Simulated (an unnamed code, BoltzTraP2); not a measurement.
# Band extrema and thermoelectric coefficients of LiScSe2 (invented, CuAu-ordered zincblende type), part 2 of 3

How do electrons and holes move in LiScSe2 (invented, CuAu-ordered zincblende type)? Find the band edges, their curvature and the transport coefficients against doping.

unnamed code; DFT PBE, scalar-relativistic, plane waves, PAW.

So far, gap on the ground-state mesh (eV): step 2 (a first look on a coarse mesh) 2.26; step 3 (relaxing cell and atoms) 2.44; step 4 (relaxing cell and atoms, k-mesh 6×6×6, smearing width 0.02 eV) 2.41. The relaxed cell has a = 4.209, c = 6.029 Å (conventional setting).

## (6) Band mesh and path

Transport needs the bands over the whole zone. They are solved at fixed density on 14×14×10 points, with empty bands.

input.yaml

```yaml
crystal:
  lattice:
    - [4.2094025583, 0.0, 0.0]
    - [0.0, 4.2094025583, 0.0]
    - [0.0, 0.0, 6.0285056641]
  atoms:
    - { symbol: Li, position: [0.0, 0.0, 0.0] }
    - { symbol: Sc, position: [0.5, 0.5, 0.5] }
    - { symbol: Se, position: [0.0, 0.5, 0.2519319851] }
    - { symbol: Se, position: [0.5, 0.0, 0.7480680149] }
kpoints:
  mp_grid: { grid: [6, 6, 6] }
  band_path:
    path:
      - [[0.0, 0.0, 0.0], [0.0, 0.5, 0.0], [0.5, 0.5, 0.0], [0.0, 0.0, 0.0], [0.0, 0.0, 0.5], [0.0, 0.5, 0.5], [0.5, 0.5, 0.5], [0.0, 0.0, 0.5]]
      - [[0.0, 0.5, 0.0], [0.0, 0.5, 0.5]]
      - [[0.5, 0.5, 0.0], [0.5, 0.5, 0.5]]
    npoints: 8
hamiltonian:
  xc: pbe
scf:
  occupations: { method: gaussian, width: 0.01 }
  n_extra_bands: 10
output:
  eigenvalues: true
  boltztrap: { nscf_kmesh: [14, 14, 10] }
checkpoint:
  read: start.run
  write: ck
  compress: false
  write_wavefunctions: false
  write_every: 100000
```

Launch:

```console
$ dft run input.yaml --threads 2 --pin off --max-ram 5120MiB --backend cpu --events-out ev --progress --plain --runs-dir out
```

Numbers of over 12 decimals in the logs are rounded to 6 here.

Log:

```text
Warning: checkpoint.read: basis.xc_grid differs: saved 2, current 1 (points along each axis for each point of the dense box; where the key is left out runs that use forces, runs that use the stress, dielectric runs by a finite field, finite-displacement phonons, runs of phonons.displacement_patterns under a GGA or a meta-GGA, phonons by method: dfpt, dielectric runs by the response, runs on support functions, runs on [...]
[...]
Crystal: 4 atoms, lattice volume = 106.820 Å³
Basis set: ecut = 420 eV, 2073 PW (Γ)
Bands: 33, of which v1, the nominal top of the filled ones, is band 23 counted from 1 (22 counted from 0)
Symmetry: 8 space group operations
[...]
k-points: 40 of 216 (time reversal used)
[...]
SCF iter   1: F=—  HF=-13284.373622 eV  |F-HF|=—  |Δ(HF+E_count)|=         —  Δρ=5.10e-7  dr2=4.33e-10  ethr=1.15e-7  ⟨swp⟩=3.0  Hψ=8509  notcnv=0
eigensolver tolerance schedule: the retry pair's looser diagonalisation over-reported the residual by 121752.86 of it (diagonalisation noise at an unbounded share of the residual, at the tolerance the schedule requests for it); recorded, not acted on — ethr = c·dr2/N_el stays at c = 1.0e-1
[...]
SCF iter   2: F=-13284.373622 eV  HF=-13284.373622 eV  |F-HF|=3.64e-12  |Δ(HF+E_count)|=   7.52e-8  Δρ=3.93e-7  dr2=1.89e-10  ethr=1.00e-12  ⟨swp⟩=5.1  Hψ=4109  notcnv=0
SCF 1 converged in 2 iterations: F = -13284.373622 eV  dr2 = 1.89e-10
[...]
NSCF: frozen V_eff on 75 k-points
[...]
SCF converged after 2 iterations
Free energy (F): -13284.373622 eV
[...]
Internal energy: -13284.373622 eV  (E = F + TS)
E sigma→0 (E₀):  -13284.373622 eV
Fermi energy:    5.123592 eV
[...]
--- Band table (eV; the first three rows and the last of 40) ---
  k-point 0: bands = [... 19 lower, 2.8749, 3.2597, 3.7542, 3.7542, 6.8971, 7.0174, 7.3301, 7.7224, ... 6 higher]
  k-point 1: bands = [... 19 lower, 2.8480, 3.1115, 3.7976, 3.7976, 6.8390, 7.0185, 7.3410, 8.1957, ... 6 higher]
  k-point 2: bands = [... 19 lower, 2.7999, 2.7999, 3.8795, 3.8795, 6.7706, 7.0209, 7.6154, 8.5542, ... 6 higher]
  k-point 39: bands = [... 19 lower, 2.4262, 2.9215, 3.0792, 3.0792, 6.4691, 6.4691, 7.2067, 7.2091, ... 6 higher]
```

Run time: 30 s. Hardware: 2 threads of Arm Neoverse V2, shared host; peak memory 0.6 GiB.

The electronic bands at the labelled points (eV, zero at the Fermi level of the run; v1 is the highest filled band, c1 the lowest empty one):

| point | v4 | v3 | v2 | v1 | c1 | c2 | c3 | c4 |
| --- | --- | --- | --- | --- | --- | --- | --- | --- |
| Γ | -2.25 | -1.86 | -1.37 | -1.37 | 1.77 | 1.89 | 2.21 | 2.60 |
| X | -2.56 | -2.09 | -2.02 | -1.36 | 1.84 | 2.18 | 2.23 | 2.32 |
| M | -2.12 | -1.92 | -1.92 | -1.77 | 1.22 | 1.22 | 2.05 | 2.10 |
| Γ | -2.25 | -1.86 | -1.37 | -1.37 | 1.77 | 1.89 | 2.21 | 2.60 |
| Z | -2.35 | -2.35 | -1.21 | -1.21 | 1.63 | 1.90 | 2.70 | 3.35 |
| R | -2.12 | -2.05 | -1.46 | -1.32 | 1.80 | 2.07 | 2.34 | 2.93 |
| A | -2.70 | -2.20 | -2.04 | -2.04 | 1.35 | 1.35 | 2.08 | 2.08 |
| Z | -2.35 | -2.35 | -1.21 | -1.21 | 1.63 | 1.90 | 2.70 | 3.35 |
| jump to X | -2.56 | -2.09 | -2.02 | -1.36 | 1.84 | 2.18 | 2.23 | 2.32 |
| R | -2.12 | -2.05 | -1.46 | -1.32 | 1.80 | 2.07 | 2.34 | 2.93 |
| jump to M | -2.12 | -1.92 | -1.92 | -1.77 | 1.22 | 1.22 | 2.05 | 2.10 |
| A | -2.70 | -2.20 | -2.04 | -2.04 | 1.35 | 1.35 | 2.08 | 2.08 |

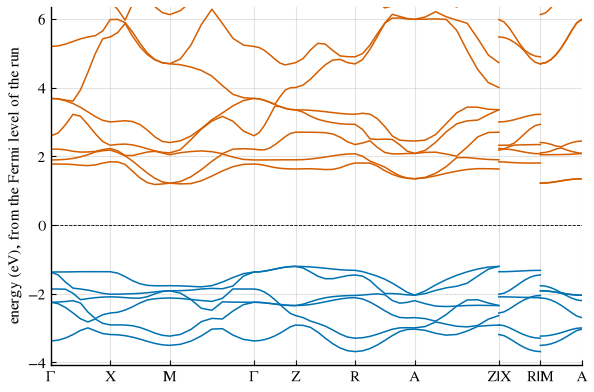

Electronic bands along the path; lines of filled and empty bands in two colours.

The path shows an indirect gap of 2.38 eV (valence top at Z, conduction bottom between X and M). The least direct gap is 2.84 eV.

## (7) Locating the extrema

An extremum need not lie on a mesh point. Small steps around each candidate give slope and curvature, and a Newton step moves towards the true extremum.

input.yaml, the sections that differ from step 6:

```yaml
kpoints:
  mp_grid: { grid: [6, 6, 6] }
output:
  eigenvalues: true
  eigenstates:
    kpoints:
      - [0.357142857, -0.5, 0.0]
      - [0.392055345, -0.5, 0.0]
      - [0.357142857, -0.465087513, 0.0]
      - [0.357142857, -0.5, 0.05]
      - [0.381829714, -0.475313143, 0.0]
      - [0.381829714, -0.524686857, 0.0]
      - [0.381829714, -0.5, 0.035355339]
      - [0.381829714, -0.5, -0.035355339]
      - [0.357142857, -0.475313143, 0.035355339]
      - [0.357142857, -0.475313143, -0.035355339]
      - [0.32223037, -0.5, 0.0]
      - [0.357142857, -0.534912487, 0.0]
      - [0.357142857, -0.5, -0.05]
      - [0.332456001, -0.524686857, 0.0]
      - [0.332456001, -0.475313143, 0.0]
      - [0.332456001, -0.5, -0.035355339]
      - [0.332456001, -0.5, 0.035355339]
      - [0.357142857, -0.524686857, -0.035355339]
      - [0.357142857, -0.524686857, 0.035355339]
# crystal, hamiltonian, scf, checkpoint: as in step 6
```

Log:

```text
[...]
Crystal: 4 atoms, lattice volume = 106.820 Å³
Basis set: ecut = 420 eV, 2073 PW (Γ)
Bands: 33, of which v1, the nominal top of the filled ones, is band 23 counted from 1 (22 counted from 0)
Symmetry: 8 space group operations
[...]
k-points: 40 of 216 (time reversal used)
[...]
SCF iter   2: F=-13284.373622 eV  HF=-13284.373622 eV  |F-HF|=3.64e-12  |Δ(HF+E_count)|=   7.52e-8  Δρ=3.93e-7  dr2=1.89e-10  ethr=1.00e-12  ⟨swp⟩=5.1  Hψ=4109  notcnv=0
SCF 1 converged in 2 iterations: F = -13284.373622 eV  dr2 = 1.89e-10
[...]
SCF converged after 2 iterations
Free energy (F): -13284.373622 eV
[...]
Internal energy: -13284.373622 eV  (E = F + TS)
E sigma→0 (E₀):  -13284.373622 eV
Fermi energy:    5.123592 eV
[...]
--- Band table (eV; the first three rows and the last of 40) ---
  k-point 0: bands = [... 19 lower, 2.8749, 3.2597, 3.7542, 3.7542, 6.8971, 7.0174, 7.3301, 7.7224, ... 6 higher]
  k-point 1: bands = [... 19 lower, 2.8480, 3.1115, 3.7976, 3.7976, 6.8390, 7.0185, 7.3410, 8.1957, ... 6 higher]
  k-point 2: bands = [... 19 lower, 2.7999, 2.7999, 3.8795, 3.8795, 6.7706, 7.0209, 7.6154, 8.5542, ... 6 higher]
  k-point 39: bands = [... 19 lower, 2.4262, 2.9215, 3.0792, 3.0792, 6.4691, 6.4691, 7.2067, 7.2091, ... 6 higher]
```

The job ended after 5.9 s (2 threads; peak memory 0.4 GiB).

## (8) Locating the extrema

input.yaml, the sections that differ from step 7:

```yaml
output:
  eigenvalues: true
  eigenstates:
    kpoints:
      - [0.38450365, -0.5, 0.0]
      - [0.396141146, -0.5, 0.0]
      - [0.38450365, -0.488362504, 0.0]
      - [0.38450365, -0.5, 0.016666667]
      - [0.392732602, -0.491771048, 0.0]
      - [0.392732602, -0.508228952, 0.0]
      - [0.392732602, -0.5, 0.011785113]
      - [0.392732602, -0.5, -0.011785113]
      - [0.38450365, -0.491771048, 0.011785113]
      - [0.38450365, -0.491771048, -0.011785113]
      - [0.372866154, -0.5, 0.0]
      - [0.38450365, -0.511637496, 0.0]
      - [0.38450365, -0.5, -0.016666667]
      - [0.376274698, -0.508228952, 0.0]
      - [0.376274698, -0.491771048, 0.0]
      - [0.376274698, -0.5, -0.011785113]
      - [0.376274698, -0.5, 0.011785113]
      - [0.38450365, -0.508228952, -0.011785113]
      - [0.38450365, -0.508228952, 0.011785113]
# crystal, kpoints, hamiltonian, scf, checkpoint: as in step 7
```

Log:

```text
[...]
Crystal: 4 atoms, lattice volume = 106.820 Å³
Basis set: ecut = 420 eV, 2073 PW (Γ)
Bands: 33, of which v1, the nominal top of the filled ones, is band 23 counted from 1 (22 counted from 0)
Symmetry: 8 space group operations
[...]
k-points: 40 of 216 (time reversal used)
[...]
--- Band table (eV; the first three rows and the last of 40) ---
  k-point 0: bands = [... 19 lower, 2.8749, 3.2597, 3.7542, 3.7542, 6.8971, 7.0174, 7.3301, 7.7224, ... 6 higher]
  k-point 1: bands = [... 19 lower, 2.8480, 3.1115, 3.7976, 3.7976, 6.8390, 7.0185, 7.3410, 8.1957, ... 6 higher]
  k-point 2: bands = [... 19 lower, 2.7999, 2.7999, 3.8795, 3.8795, 6.7706, 7.0209, 7.6154, 8.5542, ... 6 higher]
  k-point 39: bands = [... 19 lower, 2.4262, 2.9215, 3.0792, 3.0792, 6.4691, 6.4691, 7.2067, 7.2091, ... 6 higher]
[key lines of the parts left out:]
SCF converged after 2 iterations
Free energy (F): -13284.373622 eV
Fermi energy:    5.123592 eV
```

Wall time 6 s (2 threads); peak memory 0.39 GiB.

## (9) Curvature at the band edges

Central differences along 13 directions give the curvature at each extremum. Two step lengths are used, which the caption names.

input.yaml, the sections that differ from step 8:

```yaml
output:
  eigenvalues: true
  eigenstates:
    kpoints:
      - [0.386041981, -0.5, 0.0]
      - [0.391401558, -0.5, 0.0]
      - [0.386041981, -0.494640422, 0.0]
      - [0.386041981, -0.5, 0.007675732]
      - [0.389831774, -0.496210206, 0.0]
      - [0.389831774, -0.503789794, 0.0]
      - [0.389831774, -0.5, 0.005427562]
      - [0.389831774, -0.5, -0.005427562]
      [... 204 more points cut here ...]
# crystal, kpoints, hamiltonian, scf, checkpoint: as in step 8
```

Log:

```text
[...]
Crystal: 4 atoms, lattice volume = 106.820 Å³
Basis set: ecut = 420 eV, 2073 PW (Γ)
Bands: 33, of which v1, the nominal top of the filled ones, is band 23 counted from 1 (22 counted from 0)
Symmetry: 8 space group operations
[...]
k-points: 40 of 216 (time reversal used)
[...]
SCF iter   2: F=-13284.373622 eV  HF=-13284.373622 eV  |F-HF|=3.64e-12  |Δ(HF+E_count)|=   7.52e-8  Δρ=3.93e-7  dr2=1.89e-10  ethr=1.00e-12  ⟨swp⟩=5.1  Hψ=4109  notcnv=0
SCF 1 converged in 2 iterations: F = -13284.373622 eV  dr2 = 1.89e-10
[...]
SCF converged after 2 iterations
Free energy (F): -13284.373622 eV
[...]
Internal energy: -13284.373622 eV  (E = F + TS)
E sigma→0 (E₀):  -13284.373622 eV
Fermi energy:    5.123592 eV
[...]
--- Band table (eV; the first three rows and the last of 40) ---
  k-point 0: bands = [... 19 lower, 2.8749, 3.2597, 3.7542, 3.7542, 6.8971, 7.0174, 7.3301, 7.7224, ... 6 higher]
  k-point 1: bands = [... 19 lower, 2.8480, 3.1115, 3.7976, 3.7976, 6.8390, 7.0185, 7.3410, 8.1957, ... 6 higher]
  k-point 2: bands = [... 19 lower, 2.7999, 2.7999, 3.8795, 3.8795, 6.7706, 7.0209, 7.6154, 8.5542, ... 6 higher]
  k-point 39: bands = [... 19 lower, 2.4262, 2.9215, 3.0792, 3.0792, 6.4691, 6.4691, 7.2067, 7.2091, ... 6 higher]
```

Run time: 26 s. Hardware: 2 threads; peak memory 0.59 GiB.

This step gave:

| Item | Value |
| --- | --- |
| gap | 2.383 eV |
| least direct gap at the extrema | 2.836 eV |

Principal masses from central differences at 0.008 and 0.03 1/Å; none where several bands meet, where no mass tensor could be fitted or where the gap at the point is too small for a parabola. Band extrema:

| band | point | k1 | k2 | k3 | valleys in the zone | degeneracy | E - E_VBM (eV) | direct gap there (eV) | m1 (m_e) | m2 (m_e) | m3 (m_e) | DOS mass of one valley (m_e) | conductivity mass (m_e) | non-parabolicity (1/eV) |
| --- | --- | --- | --- | --- | --- | --- | --- | --- | --- | --- | --- | --- | --- | --- |
| conduction | (0.39,-0.5,0) | 0.386 | -0.5 | 0 | 4 | 1 | 2.383 | 2.948 | 0.991 | 1.75 | 2.51 | 1.63 | 1.52 | - |
| conduction | Z | 0 | 0 | -0.5 | 1 | 1 | 2.836 | 2.836 | 7.02 | 7.02 | 9.01 | 7.63 | 7.58 | - |
| valence | Z | 0 | 0 | -0.5 | 1 | 2 | 0 | 2.836 | - | - | - | - | - | - |
| valence | M | -0.5 | -0.5 | 0 | 1 | 1 | -0.5616 | 2.985 | 1.09 | 14.4 | 14.4 | 6.08 | 2.83 | - |

Cartesian directions of the cell. Directional masses, by row:

| band | point | branch from the edge | offset from the edge (eV) | m along 100 (m_e) | m along 010 (m_e) | m along 001 (m_e) | m along 110 (m_e) | m along 101 (m_e) | m along 011 (m_e) | m along 111 (m_e) |
| --- | --- | --- | --- | --- | --- | --- | --- | --- | --- | --- |
| conduction | (0.39,-0.5,0) | 1 | 0 | 0.994 | 2.52 | 1.75 | 1.42 | 1.27 | 2.06 | 1.51 |
| conduction | Z | 1 | 0 | 7.07 | 7.07 | 9.08 | 7.01 | 7.89 | 7.89 | 7.55 |
| valence | Z | 1 | 0 | 8.26 | 8.26 | 2.71 | 3.18 | 4.09 | 4.09 | 3 |
| valence | Z | 2 | 0 | 0.686 | 0.686 | 2.71 | 0.789 | 1.09 | 1.09 | 1.03 |
| valence | M | 1 | 0 | 13.7 | 13.7 | 1.07 | 13.4 | 2.04 | 2.04 | 2.86 |

The refined gap is 2.383 eV, 27 meV under the value on the ground-state mesh, which misses an extremum.

(Part 2 of 3 ends here.)

[Launcher and loader lines and one remark on files are left out of these logs.]

[Logs are printed without paths, hosts, clocks, repeated set-up lines and the standing remarks that a program may print on its own settings, such as how far it seeks lower states.]

[Hosts, paths, dates, database ids (printed as entryN), source tags and the programs' standing remarks are cut or masked in the printed files.]
